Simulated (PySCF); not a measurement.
# C₂H₇FSi (SMILES FCC[SiH3]): what the fields show

Input

```
{"job": {"xc": "WP04", "basis": "pcSseg-1", "solvent": "chloroform", "kind": "nmr", "pop": true}, "charge": 0, "multiplicity": 1}
F     -1.357110     1.439991     0.049439
C     -1.369765     0.111799     0.415129
C     -0.262137    -0.636200    -0.292861
Si     1.428820     0.210808    -0.168301
H     -2.364092    -0.298696     0.167748
H     -1.240106     0.058066     1.510665
H     -0.503689    -0.764067    -1.361765
H     -0.174467    -1.649829     0.133556
H      1.495945     1.447550    -0.998646
H      2.481800    -0.737824    -0.646017
H      1.713084     0.561553     1.257940
```

Launched as:

```sh
OMP_NUM_THREADS=1 python ens_run.py task.json out
```

Geometry: PBE0-D3(BJ)/def2-SVP.

Method: WP04/pcSseg-1, SCF density, in a chloroform solvent model, non-relativistic (PySCF 2.14.0).

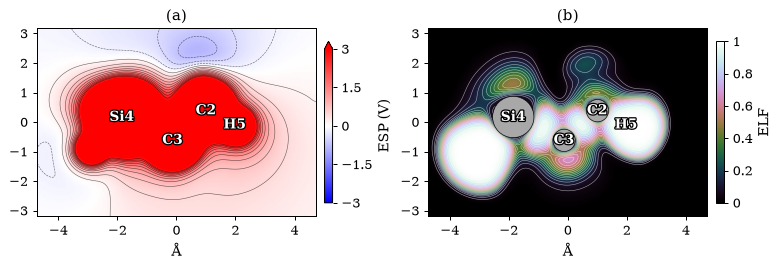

Figure 1. (a) electrostatic potential; (b) ELF on the plane of atoms C2, C3 and Si4. Grey discs cover the atomic cores in the ELF map.

### What do the fields say about this system?

- Atoms in the plane: C, Si and H.
- C–C (1.51 Å): the ELF peaks at about 0.95 between the atoms; a shared electron pair.
- C–Si (1.90 Å): the ELF peaks at about 0.95 between the atoms; localised, covalent bonding.
- C–H (1.10 Å): the ELF climbs to about 1 towards the hydrogen, as it does in any bond to H (a covalent bond by its length).
- In this plane, outside the dense part of the molecule, the potential is most negative (−0.9 V) near F1, which lies off the plane.

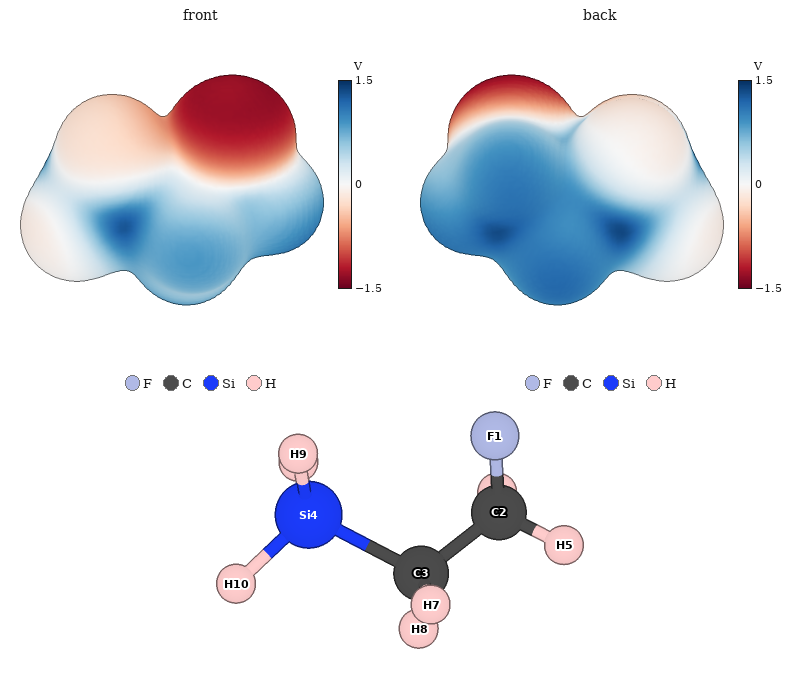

Figure 2. The molecular electrostatic potential painted on the density surface at 0.002 e/bohr³, seen from the front and from behind; the colour scale runs from red (negative) to blue (positive). The bare structure is drawn below in the same view.

### Describe the electrostatic potential map.

The most negative region (about −1.3 V) lies over F1, the most positive (about +1.3 V) over C2 and Si4.

The WP04/pcSseg-1 NMR shielding run behind this (11 atoms in its input) took 10 s of wall time on one thread of Arm Neoverse V2, with a peak memory of 0.55 GiB. The host was shared, so the time is rough.
